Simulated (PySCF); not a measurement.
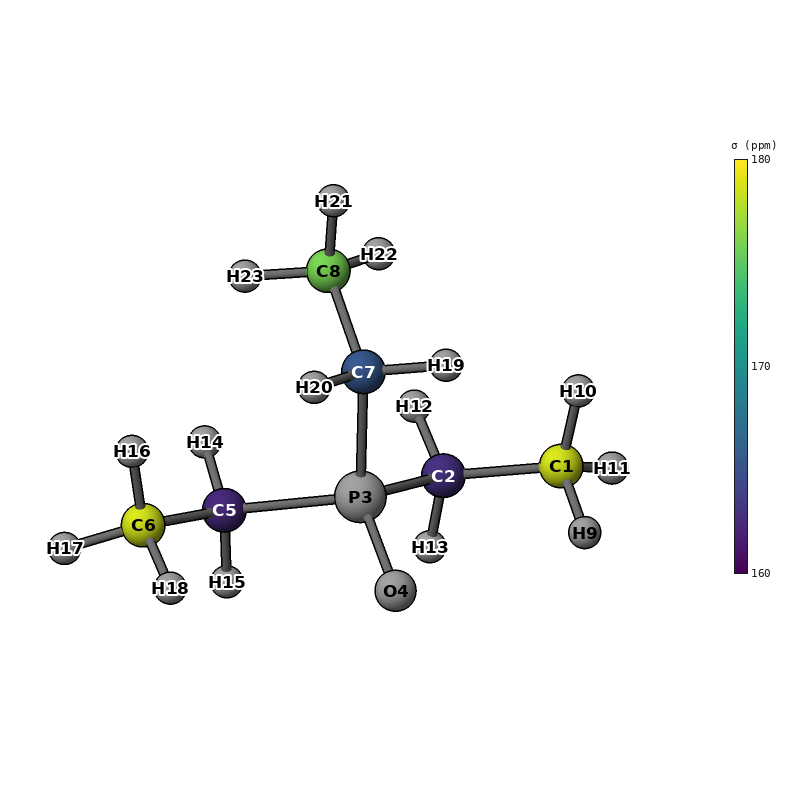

Atoms are coloured by their isotropic NMR shieldings (C only, the others grey). The geometry was computed by an optimisation with PBE0-D3(BJ)/def2-SVP. No frequency run is at hand to confirm it as a minimum. Properties computed with GIAO ωB97X-D/pcSseg-1 NMR shielding, non-relativistic, IEF-PCM chloroform (PySCF 2.14.0).

List the isotropic NMR shieldings of the C atoms.

| atom | σ (ppm) |
| --- | --- |
| C1 | 178.6 |
| C2 | 162.9 |
| C5 | 162.4 |
| C6 | 178.6 |
| C7 | 165.5 |
| C8 | 175.9 |

Run time: the wB97X-D/pcSseg-1 NMR shielding run behind this needed 64 s (wall time) on one thread of Intel Xeon Platinum 8375C. Shared host.
